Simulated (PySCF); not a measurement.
## Electronic structure of C₅H₇F₃O in real space

Input

```
{"job": {"kind": "nmr", "xc": "PBE0", "basis": "pcSseg-1"}, "charge": 0, "multiplicity": 1}
F     -1.034080    -2.210290    -1.123257
C     -0.043607    -1.286863    -1.073622
F      1.115955    -1.916742    -1.371185
C      0.034820    -0.710025     0.324447
C     -1.242278     0.045256     0.709203
O     -0.952875     1.432067     0.572445
C      0.308431     1.619317     0.072645
F      0.262975     1.723795    -1.309075
C      1.098791     0.381268     0.446869
H     -0.236028    -0.525837    -1.847291
H      0.227985    -1.560596     0.995022
H     -1.529865    -0.146958     1.754726
H     -2.096631    -0.225946     0.069018
H      0.705073     2.576060     0.445050
H      1.437721     0.469178     1.489582
H      1.976198     0.220862    -0.193015
```

Run with:

```sh
OMP_NUM_THREADS=1 python probes_run.py task.json out
```

Geometry: PBE0-D3(BJ)/def2-SVP.

These are results of PBE0/pcSseg-1, SCF density, gas phase, non-relativistic in PySCF, not measurements.

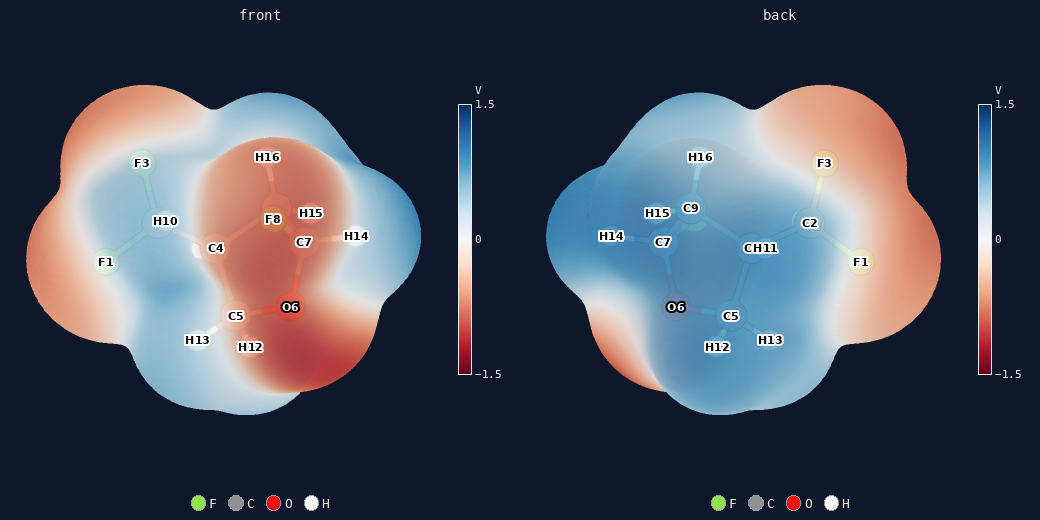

Figure 1. The molecular electrostatic potential painted on the density surface at 0.001 e/bohr³, seen from the front and from behind; the colour scale runs from red (negative) to blue (positive).

Question: Describe the electrostatic potential map.

Answer: The most negative region (about −1.1 V) lies over O6, the most positive (about +1.0 V) over C7, H14 and H15. O6 is a likely acceptor of a hydrogen bond.

Question: What dipole moment does the calculation give?

Answer: Its dipole moment is 2.47 D.

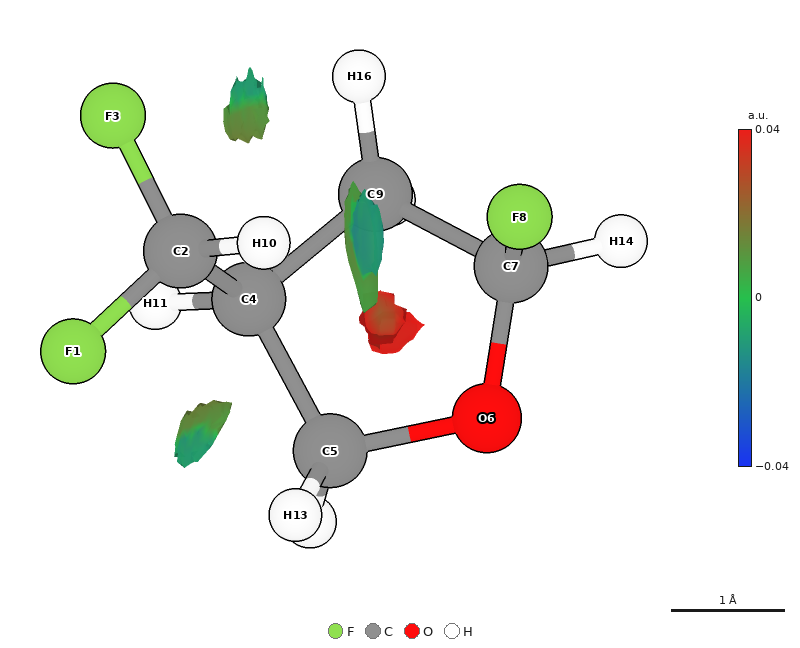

Figure 2. Non-covalent interaction (NCI) plot: the surface where the reduced density gradient is 0.6, for densities under 0.05 a.u., coloured by sign(λ₂)ρ; seen at a tilt.

Question: What holds or crowds the atoms apart from the covalent bonds?

Answer: Between H10 and C2 on one side and F8 on the other: a weak contact, attractive (blue-green) on one side and crowded (olive to red) on the other; near H13, F1 and C2: mostly steric crowding (olive to red); near H16, F3 and C9: mostly steric crowding (olive to red); inside the ring or cage of C4, C5, O6, C7 and C9: steric crowding (red).

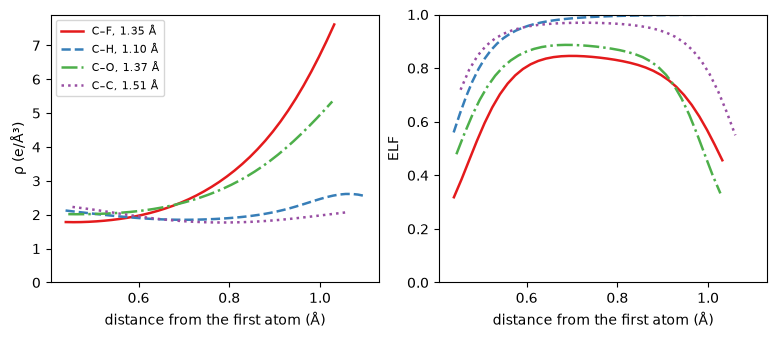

Figure 3. Electron density and ELF along straight lines between neighbouring atoms. The curves leave out the atomic cores.

Question: What can be read from the curves?

Answer: C–F (1.35 Å): ρ is about 2.3 e/Å³ halfway, with its minimum of 1.8 e/Å³ about 0.5 Å from C; the ELF peaks at about 0.85 between the atoms (a shared but strongly polarised pair).
C–H (1.10 Å): ρ is about 2 e/Å³ halfway; the ELF climbs to about 1 towards the hydrogen, as it does in any bond to H (a covalent bond by its length).
C–O (1.37 Å): ρ is about 2.3 e/Å³ halfway, with its minimum of 2 e/Å³ about 0.5 Å from C; the ELF peaks at about 0.90 between the atoms; a polar covalent bond.
C–C (1.51 Å): the density is about 1.8 e/Å³ at the midpoint; the ELF peaks at about 0.95 between the atoms, as expected for a covalent bond.

Run time: the PBE0/pcSseg-1 NMR shielding run behind this (16 atoms in its input) took 34 s of wall time on one thread of Arm Neoverse V1, with a peak memory of 0.98 GiB. The host was shared with other jobs.
